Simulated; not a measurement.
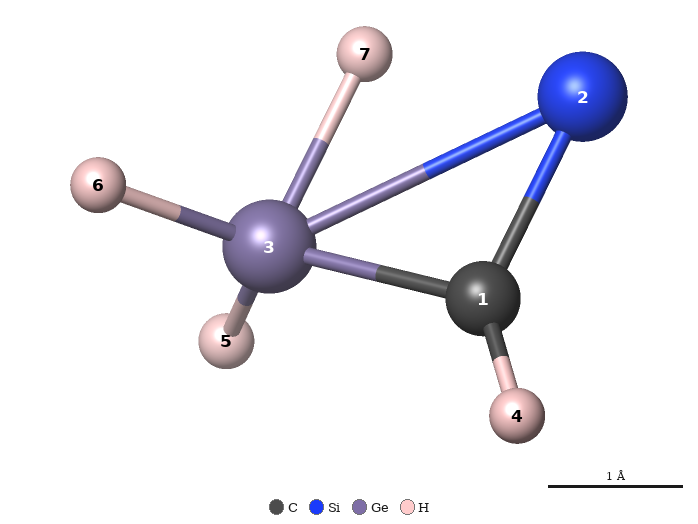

The geometry was computed by an optimisation with PBE-D4/def2-SVP. No frequency run is at hand to confirm it as a minimum.

Which bond is the longest?

Answer. Si2–Ge3, 2.639 Å.

The run behind this (7 atoms in its input) needed 18 s (wall time) on 2 threads of Arm Neoverse V1. The host was shared with other jobs. The program was a development build.
